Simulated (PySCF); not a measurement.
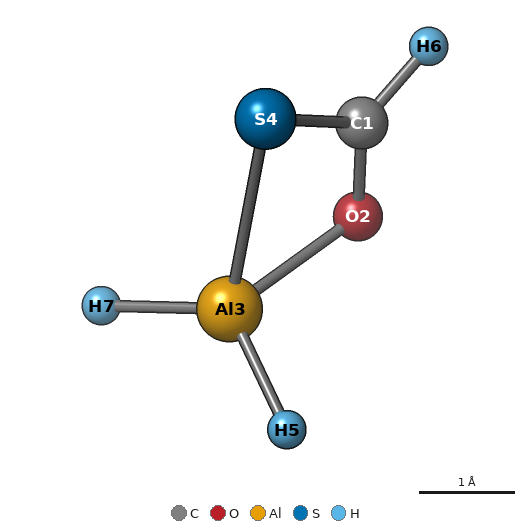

The view is orthographic, and the bar gives the scale. The computed structure is the end point of a PBE0-D4/def2-TZVP optimisation. No frequency run is at hand to confirm it as a minimum.

Reconstruct the coordinates (Å) as seen: x to the right, y up, z towards the viewer, origin at the mean of the atomic positions.

```xyz
7
CH3AlOS
C    0.76   1.04  -0.08
O    0.71   0.05  -0.87
Al  -0.64  -0.93   0.03
S   -0.26   1.08   1.26
H   -0.04  -2.20   0.74
H    1.46   1.85  -0.29
H   -1.99  -0.89  -0.79
```

The PBE0-D4/def2-TZVP run behind this (7 atoms in its input) took 51 s of wall time on 2 threads of AMD EPYC 7B13. The host was shared with other jobs, which can slow a run.
